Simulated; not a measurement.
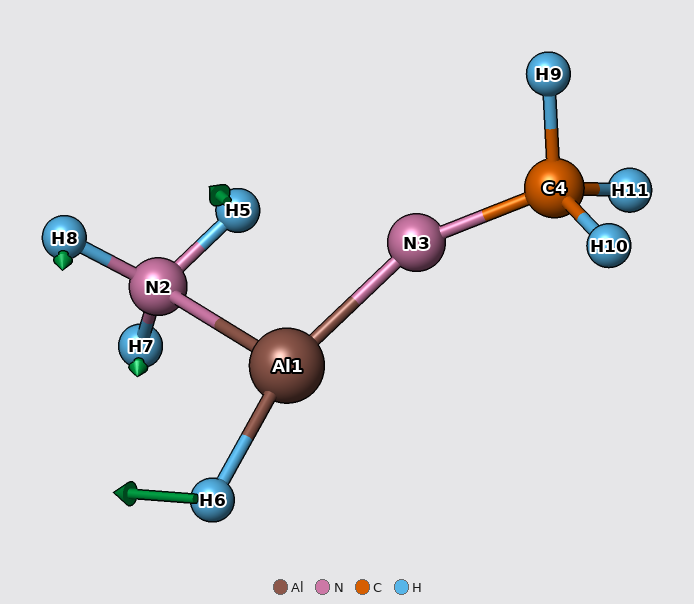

The arrows show one normal mode. Harmonic vibrations computed with RKS PBE0-D4/def2-TZVP at a stationary point of the same level.

What kind of motion is it?

Answer. Mostly H–Al–N bending.

At what wavenumber does it lie?

Answer. 559 cm⁻¹; it is mode 8 of 27 counted from the lowest.

Cost: the PBE0-D4/def2-TZVP vibrational analysis behind this (11 atoms in its input) took 92 s of wall time on 4 threads of Arm Neoverse V1. The host was shared, so the time is rough. The program was a development build.
